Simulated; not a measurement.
# Sb: candidate structures, part 3 of 4

2 trial structures of Sb are relaxed, then compared.

DFT PBE, scalar-relativistic, plane waves, PAW. The steps go on from the part before.

## 6. A loose first relaxation (candidate B)

input.yaml

```yaml
crystal:
  lattice:
    - [0.0, 4.7949414516, 4.7949414516]
    - [4.7949414516, 0.0, 4.7949414516]
    - [4.7949414516, 4.7949414516, 0.0]
  atoms:
    - { symbol: Sb, position: [0.16667, 0.16667, 0.83333] }
    - { symbol: Sb, position: [0.83333, 0.83333, 0.16667] }
    - { symbol: Sb, position: [0.16667, 0.83333, 0.16667] }
    - { symbol: Sb, position: [0.83333, 0.16667, 0.83333] }
    - { symbol: Sb, position: [0.83333, 0.16667, 0.16667] }
    - { symbol: Sb, position: [0.16667, 0.83333, 0.83333] }
basis:
  ecutwfc: 420
kpoints:
  mp_grid: { grid: [4, 4, 4] }
hamiltonian:
  xc: pbe
scf:
  occupations: { method: gaussian, width: 0.1 }
  lower_state_search: "off"
output:
  forces: true
  stress: true
  eigenvalues: true
relax:
  adjacent_minimum: "off"
  f_tol: 0.04
  max_steps: 70
  cell: { stress_tol: 0.4 }
```

The log of the run:

```text
Warning: RAYON_NUM_THREADS=1 ignored (pool sized by the plan → 1); use --threads N
Engine: dft, x86_64-unknown-linux-gnu
Pseudopotentials: kind: paw
Pseudopotential: Sb, paw, valence charge 15, recommended cutoff 420 eV (normal), Sb.paw
Functional definition: PBE
  parameter kappa = 0.804
  parameter beta = 0.06672455060314922
  exchange = pbe_x(kappa = kappa, mu = beta*pi^2/3)
  correlation = pbe_c(beta = beta)
Crystal: 6 atoms, lattice volume = 220.485 Å³
Basis set: ecut = 420 eV, 4285 PW (Γ), exchange–correlation on 96×96×96 points (8 copies of the dense FFT grid, shifted against one another)
Bands: 54, of which v1, the nominal top of the filled ones, is band 45 counted from 1 (44 counted from 0)
Symmetry: 48 space group operations
Space group: Fm-3m (ITA 225), of the structure as read, at distance tolerance 6.0e-5 Å
k-points: 8 of 64
Non-local potential: Sb, projectors of the file, l = 0: 2, l = 1: 2, l = 2: 2, l = 3: 2
PAW form: soft (Blöchl's): semilocal exchange-correlation on the pseudo side does not see the compensation charge
PAW one-centre angular grid: Sb, 590 points (default); XC on 64 Gauss nodes
Initial density: superposition of atomic densities (neutral atoms: chi_scale 0, normalization atom), corrected by the library's trained network
Initial wavefunctions: pseudopotential atomic-orbital guess
Functional: x = pbe(κ = 0.804, μ = 0.2195149727645171), c = pbe(β = 0.06672455060314922)
SCF iter   1: F=—  HF=-38868.706808 eV  |F-HF|=—  |Δ(HF+E_count)|=         —  Δρ=1.13e-2  dr2=4.27e-1  ethr=1.77e-3  ⟨swp⟩=10.6  Hψ=2391  notcnv=0
preconditioner: auto → LDOS  [metal: Δε(μ)=0.088 eV  Ē_g=8.956 eV  σ=0.100 eV  W_gap=0.45  n_scr=58 (ndim 8)  ℏωp=13.2 eV  f_vac=0.211  D(μ)=5.20/eV (n_scr^D=26)  β→1.0]
SCF iter   2: F=—  HF=-38868.847838 eV  |F-HF|=—  |Δ(HF+E_count)|=   1.41e-1  Δρ=8.78e-3  dr2=5.04e-1  ethr=4.74e-4  ⟨swp⟩=4.0  Hψ=1056  notcnv=0  defer=23
SCF iter   3: F=—  HF=-38868.734760 eV  |F-HF|=—  |Δ(HF+E_count)|=   1.13e-1  Δρ=3.81e-3  dr2=5.31e-2  ethr=4.74e-4  ⟨swp⟩=3.5  Hψ=913  notcnv=0  defer=23
SCF iter   4: F=—  HF=-38868.729262 eV  |F-HF|=—  |Δ(HF+E_count)|=   5.50e-3  Δρ=9.84e-4  dr2=2.58e-3  ethr=5.90e-5  ⟨swp⟩=2.1  Hψ=846  notcnv=0  defer=24
SCF iter   5: F=—  HF=-38868.730013 eV  |F-HF|=—  |Δ(HF+E_count)|=   7.52e-4  Δρ=2.26e-4  dr2=1.59e-4  ethr=2.87e-6  ⟨swp⟩=2.2  Hψ=529  notcnv=0  defer=24
SCF iter   6: F=—  HF=-38868.730114 eV  |F-HF|=—  |Δ(HF+E_count)|=   1.01e-4  Δρ=4.91e-5  dr2=1.10e-5  ethr=1.77e-7  ⟨swp⟩=2.0  Hψ=552  notcnv=0  defer=24
SCF iter   7: F=—  HF=-38868.730059 eV  |F-HF|=—  |Δ(HF+E_count)|=   5.51e-5  Δρ=1.01e-5  dr2=3.57e-7  ethr=1.22e-8  ⟨swp⟩=2.2  Hψ=621  notcnv=0  defer=24
SCF iter   8: F=-38868.730059 eV  HF=-38868.730059 eV  |F-HF|=1.67e-8  |Δ(HF+E_count)|=   2.08e-7  Δρ=3.88e-6  dr2=2.36e-8  ethr=1.11e-10  ⟨swp⟩=15.8  Hψ=2378  notcnv=0
SCF 1 converged in 8 iterations: F = -38868.730059 eV  dr2 = 2.36e-8
relax step   1: F+E_penalty+E_count = -38868.73005902 eV  Δ(F+E_penalty+E_count) = +0.000e0 eV  max|allowed force component| = 3.373e1 eV/Å  Δτ_max = 0.0000 Å  P = +77.221 GPa  Ω = 220.485 Å³  (8 SCF iters, dr2 threshold 1.00e-7 eV, accepted)
Crystal: 6 atoms, lattice volume = 231.603 Å³
Basis set: ecut = 420 eV, 4573 PW (Γ), exchange–correlation on 96×96×96 points (8 copies of the dense FFT grid, shifted against one another)
Initial density: handed on by an earlier stage of this run
Initial wavefunctions: those handed on with the density
iter 1 solved again at ethr=1.20e-3 eV; its pass at ethr=3.10e-3 eV (dr2=1.08e0 eV) is discarded
SCF iter   1: F=—  HF=-38896.224160 eV  |F-HF|=—  |Δ(HF+E_count)|=         —  Δρ=2.10e-2  dr2=1.10e0  ethr=1.20e-3  ⟨swp⟩=1.1  Hψ=2458  notcnv=0
preconditioner: auto → LDOS  [metal: Δε(μ)=0.081 eV  Ē_g=7.779 eV  σ=0.100 eV  W_gap=0.42  n_scr=58 (ndim 8)  ℏωp=12.9 eV  f_vac=0.190  D(μ)=4.17/eV (n_scr^D=14)  β→1.0]
SCF iter   2: F=—  HF=-38896.550769 eV  |F-HF|=—  |Δ(HF+E_count)|=   3.27e-1  Δρ=1.68e-2  dr2=1.76e0  ethr=1.20e-3  ⟨swp⟩=4.8  Hψ=1171  notcnv=0  defer=3
SCF iter   3: F=—  HF=-38896.054608 eV  |F-HF|=—  |Δ(HF+E_count)|=   4.96e-1  Δρ=2.61e-3  dr2=1.28e-2  ethr=1.20e-3  ⟨swp⟩=3.1  Hψ=951  notcnv=0  defer=21
SCF iter   4: F=—  HF=-38896.059516 eV  |F-HF|=—  |Δ(HF+E_count)|=   4.91e-3  Δρ=6.24e-4  dr2=9.34e-4  ethr=1.42e-5  ⟨swp⟩=3.0  Hψ=833  notcnv=0  defer=21
SCF iter   5: F=—  HF=-38896.060127 eV  |F-HF|=—  |Δ(HF+E_count)|=   6.11e-4  Δρ=1.96e-4  dr2=1.09e-4  ethr=1.04e-6  ⟨swp⟩=3.0  Hψ=819  notcnv=0  defer=21
SCF iter   6: F=—  HF=-38896.060113 eV  |F-HF|=—  |Δ(HF+E_count)|=   1.43e-5  Δρ=5.19e-5  dr2=4.78e-6  ethr=1.22e-7  ⟨swp⟩=2.8  Hψ=801  notcnv=0  defer=21
SCF iter   7: F=-38896.060115 eV  HF=-38896.060115 eV  |F-HF|=2.00e-7  |Δ(HF+E_count)|=   1.78e-6  Δρ=1.38e-5  dr2=5.90e-7  ethr=6.67e-10  ⟨swp⟩=13.5  Hψ=2138  notcnv=0
the search or the solves at the SCF's close seem to have found levels that the self-consistency loop had missed (the run counts 1). By its estimate they hold under 1e-12 electrons; where the run keeps them, the occupations were computed again with them
SCF 2 converged in 7 iterations: F = -38896.060115 eV  dr2 = 5.90e-7
relax step   2: F+E_penalty+E_count = -38896.06011467 eV  Δ(F+E_penalty+E_count) = -2.733e1 eV  max|allowed force component| = 1.071e1 eV/Å  Δτ_max = 0.1950 Å  P = +25.572 GPa  Ω = 231.603 Å³  energy of the carried Pulay correction = -5.236e-3 eV  (7 SCF iters, dr2 threshold 6.00e-7 eV, accepted)
Crystal: 6 atoms, lattice volume = 266.525 Å³
Basis set: ecut = 420 eV, 5161 PW (Γ), exchange–correlation on 96×96×96 points (8 copies of the dense FFT grid, shifted against one another)
iter 1 solved again at ethr=1.82e-4 eV; its pass at ethr=3.10e-3 eV (dr2=1.64e-1 eV) is discarded
SCF iter   1: F=—  HF=-38901.254619 eV  |F-HF|=—  |Δ(HF+E_count)|=         —  Δρ=6.20e-3  dr2=1.64e-1  ethr=1.82e-4  ⟨swp⟩=1.1  Hψ=2562  notcnv=0
preconditioner: auto → LDOS  [metal: Δε(μ)=0.051 eV  Ē_g=7.184 eV  σ=0.100 eV  W_gap=0.27  n_scr=58 (ndim 8)  ℏωp=12.0 eV  f_vac=0.229  D(μ)=6.48/eV (n_scr^D=50)  β→1.0]
SCF iter   2: F=—  HF=-38901.275058 eV  |F-HF|=—  |Δ(HF+E_count)|=   2.04e-2  Δρ=5.69e-3  dr2=1.86e-1  ethr=1.82e-4  ⟨swp⟩=3.2  Hψ=995  notcnv=0
SCF iter   3: F=—  HF=-38901.226972 eV  |F-HF|=—  |Δ(HF+E_count)|=   4.81e-2  Δρ=1.36e-3  dr2=1.23e-2  ethr=1.82e-4  ⟨swp⟩=3.0  Hψ=915  notcnv=0
SCF iter   4: F=—  HF=-38901.225856 eV  |F-HF|=—  |Δ(HF+E_count)|=   1.12e-3  Δρ=3.42e-4  dr2=7.96e-4  ethr=1.37e-5  ⟨swp⟩=3.0  Hψ=839  notcnv=0
SCF iter   5: F=—  HF=-38901.225975 eV  |F-HF|=—  |Δ(HF+E_count)|=   1.20e-4  Δρ=6.40e-5  dr2=1.80e-5  ethr=8.85e-7  ⟨swp⟩=2.0  Hψ=535  notcnv=0
SCF iter   6: F=—  HF=-38901.225915 eV  |F-HF|=—  |Δ(HF+E_count)|=   6.06e-5  Δρ=1.62e-5  dr2=1.05e-6  ethr=2.00e-8  ⟨swp⟩=3.0  Hψ=874  notcnv=0
SCF iter   7: F=-38901.225915 eV  HF=-38901.225915 eV  |F-HF|=7.55e-9  |Δ(HF+E_count)|=   3.72e-7  Δρ=5.75e-6  dr2=1.13e-7  ethr=6.67e-10  ⟨swp⟩=11.4  Hψ=1702  notcnv=0
SCF 3 converged in 7 iterations: F = -38901.225915 eV  dr2 = 1.13e-7
relax step   3: F+E_penalty+E_count = -38901.22591526 eV  Δ(F+E_penalty+E_count) = -5.166e0 eV  max|allowed force component| = 5.008e0 eV/Å  Δτ_max = 0.0309 Å  P = +10.246 GPa  Ω = 266.525 Å³  energy of the carried Pulay correction = -2.014e-2 eV  (7 SCF iters, dr2 threshold 6.00e-7 eV, accepted)
[... 12 lines left out ...]
relax step   4: F+E_penalty+E_count = -38904.19518150 eV  Δ(F+E_penalty+E_count) = -2.969e0 eV  max|allowed force component| = 8.484e-1 eV/Å  Δτ_max = 0.2000 Å  P = -0.191 GPa  Ω = 254.305 Å³  energy of the carried Pulay correction = -1.517e-2 eV  (7 SCF iters, dr2 threshold 6.00e-7 eV, accepted)
[... 10 lines left out ...]
relax step   5: F+E_penalty+E_count = -38904.84358924 eV  Δ(F+E_penalty+E_count) = -6.484e-1 eV  max|allowed force component| = 6.579e-1 eV/Å  Δτ_max = 0.1217 Å  P = -0.267 GPa  Ω = 221.053 Å³  energy of the carried Pulay correction = -2.738e-4 eV  (6 SCF iters, dr2 threshold 6.00e-7 eV, accepted)
[... 12 lines left out ...]
relax step   6: F+E_penalty+E_count = -38905.26695656 eV  Δ(F+E_penalty+E_count) = -4.234e-1 eV  max|allowed force component| = 8.842e-1 eV/Å  Δτ_max = 0.1391 Å  P = +2.534 GPa  Ω = 189.551 Å³  energy of the carried Pulay correction = +1.607e-2 eV  (7 SCF iters, dr2 threshold 6.00e-7 eV, accepted)
[... 10 lines left out ...]
relax step   7: F+E_penalty+E_count = -38905.56162435 eV  Δ(F+E_penalty+E_count) = -2.947e-1 eV  max|allowed force component| = 1.757e-2 eV/Å  Δτ_max = 0.1101 Å  P = +0.838 GPa  Ω = 190.083 Å³  energy of the carried Pulay correction = +1.577e-2 eV  (6 SCF iters, dr2 threshold 6.00e-7 eV, accepted)
[... 10 lines left out ...]
relax step   8: F+E_penalty+E_count = -38905.56698936 eV  Δ(F+E_penalty+E_count) = -5.365e-3 eV  max|allowed force component| = 3.895e-3 eV/Å  Δτ_max = 0.0029 Å  P = -0.206 GPa  Ω = 193.951 Å³  energy of the carried Pulay correction = +1.363e-2 eV  (5 SCF iters, dr2 threshold 6.00e-7 eV, accepted)
Basis set: ecut = 420 eV, 3767 PW (Γ), exchange–correlation on 90×90×90 points (8 copies of the dense FFT grid, shifted against one another)
Initial wavefunctions: pseudopotential atomic-orbital guess (no wavefunctions were taken with the density)
iter 1 solved again at ethr=5.34e-7 eV; its pass at ethr=3.10e-3 eV (dr2=4.81e-4 eV) is discarded
SCF iter   1: F=—  HF=-38905.562087 eV  |F-HF|=—  |Δ(HF+E_count)|=         —  Δρ=1.14e-4  dr2=2.93e-6  ethr=5.34e-7  ⟨swp⟩=3.0  Hψ=2641  notcnv=0
preconditioner: auto → LDOS  [insulator: Δε(μ)=0.145 eV  Ē_g=7.395 eV  σ=0.100 eV  W_gap=0.69  n_scr=58 (ndim 8)  ℏωp=14.6 eV  f_vac=0.060  D(μ)=2.60/eV (n_scr^D=14)  ε∞_Penn≈4.9  β→1.0]
SCF iter   2: F=—  HF=-38905.562138 eV  |F-HF|=—  |Δ(HF+E_count)|=   5.17e-5  Δρ=8.34e-6  dr2=9.65e-8  ethr=3.25e-9  ⟨swp⟩=2.0  Hψ=791  notcnv=0
SCF iter   3: F=—  HF=-38905.562138 eV  |F-HF|=—  |Δ(HF+E_count)|=   1.29e-8  Δρ=3.67e-6  dr2=5.49e-8  ethr=4.27e-12  ⟨swp⟩=8.2  Hψ=1985  notcnv=0
SCF iter   4: F=-38905.562138 eV  HF=-38905.562138 eV  |F-HF|=2.72e-9  |Δ(HF+E_count)|=   1.53e-8  Δρ=8.89e-7  dr2=3.19e-9  ethr=4.27e-12  ⟨swp⟩=3.9  Hψ=1771  notcnv=0
SCF 9 converged in 4 iterations: F = -38905.562138 eV  dr2 = 3.19e-9
relax step   9: F+E_penalty+E_count = -38905.56213822 eV  Δ(F+E_penalty+E_count) = +4.851e-3 eV  max|allowed force component| = 3.882e-3 eV/Å  Δτ_max = 0.0000 Å  P = -0.266 GPa  Ω = 193.951 Å³  stress off target by 2.66e-1 GPa  SCF on the basis re-selected at this cell (its energy is not comparable with the rows above)  (4 SCF iters)
basis re-selected at this cell: Δ(F+E_penalty+E_count) = +4.851e-3 eV, ΔP = -0.060 GPa vs the last step (what re-selecting the basis moved, of the pressure what is left beyond the Pulay correction that the steps carried, after the strain that the cell walked since its last selection, with what the two solves' SCF thresholds leave and, on support functions, any second-order correction that the steps lacked; it is no measure of the basis error at this ecutwfc). The dense FFT grid was sized anew with the basis: this SCF ran on 45×45×45 points, the steps before it on 48×48×48, so part of this shift can come from that change (see relax.cell in the input reference). This SCF's stress stands 2.66e-1 GPa from its target on what of the cell is left free (relax.cell.stress_tol is 4.00e-1 GPa) and its largest allowed force component is 3.88e-3 eV/Å (relax.f_tol is 4.00e-2 eV/Å): within both
SCF converged after 4 iterations
Free energy (F): -38905.562138 eV
Harris-Foulkes:  -38905.562138 eV  (|F-HF|=2.72e-9)
Internal energy: -38905.549159 eV  (E = F + TS)
E sigma→0 (E₀):  -38905.555649 eV
Entropy (-TS):   -0.012979 eV (-2.163 meV/atom)
Fermi energy:    8.934803 eV
--- Per-component energies (eV) ---
  E_band       = -1098.723631
  E_kinetic    = 1236.155304
  E_local      = -10162.919411  (includes V_loc(G=0)·N_el)
  E_nonlocal   = 2168.458666
  E_hartree    = 4595.411841
  E_xc         = -828.942630
  E_vxc        = -574.874532  (∫ρ·V_xc dr)
  E_paw        = -27446.340014  (= ΣΔE_a)
  E_vpaw       = -2956.366131  (= ΣTr[D̂ρ^β])
  E_aug_tail   = -0.000009  (compensation charges beyond the density's cutoff)
  E_ewald      = -8467.372907
  E_smearing   = -0.012979  (= −TS)
  E_closure    = -0.000000  (closes the sum)
  Σ components = -38905.562138   (vs F -38905.562138, Δ=0.00e0)
--- Forces (eV/Å), atoms counted from 1 ---
  atom   1  Sb    -0.00000000    -0.00000000    -0.00388165
  atom   2  Sb     0.00000000     0.00000000     0.00388165
  atom   3  Sb    -0.00000000    -0.00388165     0.00000000
  atom   4  Sb    -0.00000000     0.00388165    -0.00000000
  atom   5  Sb    -0.00388165     0.00000000     0.00000000
  atom   6  Sb     0.00388165    -0.00000000    -0.00000000
  max |Σ_I F_I| component: 7.54e-19 eV/Å
--- Stress (GPa, compression-positive) ---
       -0.266328       0.000000       0.000000
        0.000000      -0.266328       0.000000
        0.000000       0.000000      -0.266328
  P = ⅓ Tr σ = -0.2663 GPa (-2.663 kbar)
--- Band table (eV; the first three rows and the last of 8) ---
  k-point 0: bands = ["-20.3015", "-20.3015", "-20.3015", "-20.2859", "-20.2641", "-20.2641", "-20.2641", "-20.2561", "-20.2561", "-20.2561", "-20.2369", "-20.2354", "-20.2354", "-20.1997", "-20.1997", "-20.1997", "-20.1985", "-20.1985", "-20.1985", "-20.1949", "-20.1949", "-20.1879", "-20.1879", "-20.1516", "-20.1516", "-20.1516", "-20.1508", "-20.1427", "-20.1427", "-20.1427", "-3.3233", "0.0758", "0.0758", "0.0758", "2.0163", "2.0163", "2.7819", "4.8483", "4.8483", "4.8483", "5.0576", "5.0576", "5.0576", "10.2561", "10.2561", "10.2561", "10.7129", "10.9379", "12.6971", "12.6971", "12.6971", "13.4092", "13.4092", "14.0303"]
  k-point 1: bands = ["-20.2937", "-20.2893", "-20.2893", "-20.2755", "-20.2685", "-20.2598", "-20.2598", "-20.2485", "-20.2485", "-20.2402", "-20.2320", "-20.2304", "-20.2304", "-20.2118", "-20.2051", "-20.1994", "-20.1994", "-20.1979", "-20.1979", "-20.1975", "-20.1975", "-20.1902", "-20.1902", "-20.1648", "-20.1648", "-20.1637", "-20.1551", "-20.1551", "-20.1509", "-20.1467", "-3.0310", "-0.8842", "0.1973", "0.1973", "1.4083", "1.4083", "3.5459", "4.7541", "5.3617", "5.3617", "5.5607", "6.1889", "6.1889", "9.0670", "9.0670", "10.5828", "10.6185", "11.5834", "11.7010", "11.7889", "11.7889", "12.5436", "12.5436", "13.1076"]
  k-point 2: bands = ["-20.2801", "-20.2800", "-20.2684", "-20.2684", "-20.2683", "-20.2683", "-20.2453", "-20.2451", "-20.2237", "-20.2237", "-20.2236", "-20.2236", "-20.2181", "-20.2180", "-20.2054", "-20.2054", "-20.2053", "-20.2053", "-20.2020", "-20.2017", "-20.1936", "-20.1936", "-20.1935", "-20.1935", "-20.1758", "-20.1758", "-20.1757", "-20.1757", "-20.1491", "-20.1491", "-2.1794", "-2.1738", "0.6268", "0.6268", "0.6309", "0.6309", "4.1989", "4.2001", "6.6916", "6.6916", "6.6955", "6.6955", "7.7674", "7.7722", "9.0210", "9.0210", "9.0255", "9.0255", "11.6486", "11.6526", "12.9574", "12.9574", "12.9596", "12.9596"]
  k-point 7: bands = ["-20.2769", "-20.2769", "-20.2552", "-20.2551", "-20.2493", "-20.2493", "-20.2380", "-20.2378", "-20.2272", "-20.2268", "-20.2214", "-20.2214", "-20.2187", "-20.2187", "-20.2135", "-20.2134", "-20.2113", "-20.2113", "-20.2045", "-20.2045", "-20.1991", "-20.1991", "-20.1907", "-20.1907", "-20.1827", "-20.1827", "-20.1754", "-20.1754", "-20.1645", "-20.1645", "-1.8276", "-1.8204", "-0.6398", "-0.6398", "1.1514", "1.1537", "5.6418", "5.6418", "6.2930", "6.2947", "6.5902", "6.5902", "8.2303", "8.2378", "8.7027", "8.7027", "9.5640", "9.5666", "10.2785", "10.2785", "11.5342", "11.5357", "11.7090", "11.7090"]
--- Relaxed structure (8 steps of the walk, 8 accepted, 1 SCFs on fresh bases) ---
  F+E_penalty+E_count = -38905.56213822 eV   max|allowed force component| = 3.882e-3 eV/Å   (the final SCF, on the basis selected at the relaxed cell)
  cell:  # Å, volume = 193.9512 Å³
    - [-2.2037485596046932e-33, 4.594315741410933, 4.594315741410933]
    - [4.594315741410933, -6.751366389813153e-34, 4.594315741410933]
    - [4.594315741410933, 4.594315741410933, 1.5286116098686766e-33]
  atoms:
    - { symbol: Sb, position: [0.2500627200995533, 0.2500627200995533, 0.7499372799004467] }
    - { symbol: Sb, position: [0.7499372799004466, 0.7499372799004466, 0.25006272009955344] }
    - { symbol: Sb, position: [0.2500627200995534, 0.7499372799004467, 0.2500627200995533] }
    - { symbol: Sb, position: [0.7499372799004467, 0.2500627200995533, 0.7499372799004467] }
    - { symbol: Sb, position: [0.7499372799004467, 0.25006272009955327, 0.2500627200995533] }
    - { symbol: Sb, position: [0.25006272009955344, 0.7499372799004466, 0.7499372799004465] }
```

Wall time 56 s (1 thread of an x86-64 CPU, shared host); peak memory 0.54 GiB.

Relaxation path:

| step | E - E(step 1) (eV/cell) | largest force component (eV/Å) | pressure (GPa) | volume (Å³) |
| --- | --- | --- | --- | --- |
| 1 | 0.0000 | 33.7270 | 77.22 | 220.49 |
| 2 | -27.3301 | 10.7052 | 25.57 | 231.60 |
| 3 | -32.4959 | 5.0082 | 10.25 | 266.52 |
| 4 | -35.4651 | 0.8484 | -0.19 | 254.31 |
| 5 | -36.1135 | 0.6579 | -0.27 | 221.05 |
| 6 | -36.5369 | 0.8842 | 2.53 | 189.55 |
| 7 | -36.8316 | 0.0176 | 0.84 | 190.08 |
| 8 | -36.8369 | 0.0039 | -0.21 | 193.95 |
| 9 | -36.8321 | 0.0039 | -0.27 | 193.95 |

Step 1 is the start. Step 9 repeats the geometry before it on a plane-wave basis chosen anew for that cell, so its energy need not be comparable with the rows above.

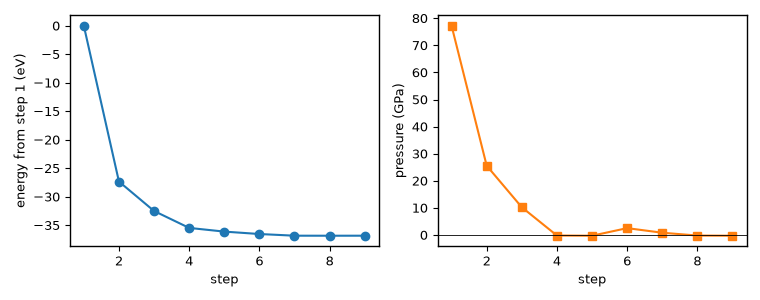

Energy and pressure along the relaxation.

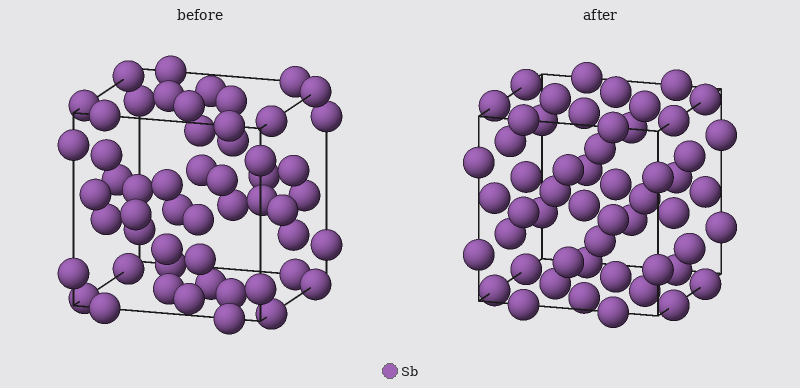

Before and after, at one scale.

Lengths and angles in the start's conventional setting:

|  | before | after | change |
| --- | --- | --- | --- |
| a (Å) | 9.590 | 9.189 | -4.2 % |
| b (Å) | 9.590 | 9.189 | -4.2 % |
| c (Å) | 9.590 | 9.189 | -4.2 % |
| volume (Å³/atom) | 36.75 | 32.33 | -12.0 % |
| shortest distance (Å) | 2.260 | 3.248 | +43.7 % |
| space group (0.01 Å) | Fm-3m | Pm-3m | changed |

Forces and stress were held to the start's 48 operations: a distortion of lower symmetry was not tested.

## 7. Full relaxation (candidate B)

input.yaml

```yaml
crystal:
  lattice:
    - [4.5943157414, 0.0, 0.0]
    - [0.0, 4.5943157414, 0.0]
    - [0.0, 0.0, 4.5943157414]
  atoms:
    - { symbol: Sb, position: [0.0, 0.0, 0.5] }
    - { symbol: Sb, position: [0.0, 0.5, 0.0] }
    - { symbol: Sb, position: [0.5, 0.0, 0.0] }
basis:
  ecutwfc: 420
kpoints:
  mp_grid: { grid: [10, 10, 10] }
hamiltonian:
  xc: pbe
scf:
  occupations: { method: gaussian, width: 0.1 }
output:
  forces: true
  stress: true
  eigenvalues: true
relax:
  adjacent_minimum: "off"
  f_tol: 0.01
  max_steps: 80
  cell: { stress_tol: 0.05 }
```

The log of the run, shortened:

```text
Warning: RAYON_NUM_THREADS=1 ignored (pool sized by the plan → 1); use --threads N
[...]
[... 3 set-up lines as earlier in the session ...]
[...]
Crystal: 3 atoms, lattice volume = 96.976 Å³
Basis set: ecut = 420 eV, 1863 PW (Γ), exchange–correlation on 64×64×64 points (8 copies of the dense FFT grid, shifted against one another)
[...]
  cell:  # Å, volume = 95.8862 Å³
    - [4.577047209760742, 3.2098832406453932e-34, 0.0]
    - [1.925929944387236e-34, 4.577047209760742, 0.0]
    - [-2.5679065925163143e-34, 0.0, 4.577047209760742]
  atoms:
    - { symbol: Sb, position: [-1.4555501031120795e-37, 2.729156443605116e-37, 0.5] }
    - { symbol: Sb, position: [-3.638875257935994e-37, 0.5, 7.277750515800204e-38] }
    - { symbol: Sb, position: [0.5, -5.458312891086641e-38, -3.638875257900102e-38] }
```

It took 26 s on 1 thread of an x86-64 CPU, shared host; peak memory 0.44 GiB.

Step by step:

| step | E - E(step 1) (eV/cell) | largest force component (eV/Å) | pressure (GPa) | volume (Å³) |
| --- | --- | --- | --- | --- |
| 1 | 0.0000 | 0.0000 | -0.55 | 96.98 |
| 2 | -0.0018 | 0.0000 | 0.26 | 95.37 |
| 3 | -0.0021 | 0.0000 | -0.01 | 95.89 |
| 4 | -0.0019 | 0.0000 | 0.00 | 95.89 |

Step 1 is the start. Step 4 repeats the geometry before it on a plane-wave basis chosen anew for that cell, so its energy need not be comparable with the rows above.

|  | before | after | change |
| --- | --- | --- | --- |
| a (Å) | 4.594 | 4.577 | -0.4 % |
| b (Å) | 4.594 | 4.577 | -0.4 % |
| c (Å) | 4.594 | 4.577 | -0.4 % |
| volume (Å³/atom) | 32.33 | 31.96 | -1.1 % |
| shortest distance (Å) | 3.249 | 3.236 | -0.4 % |
| space group (0.01 Å) | Pm-3m | Pm-3m | same |

Forces and stress were held to the start's 48 operations: a distortion of lower symmetry was not tested.

(Part 3 of 4 ends here.)
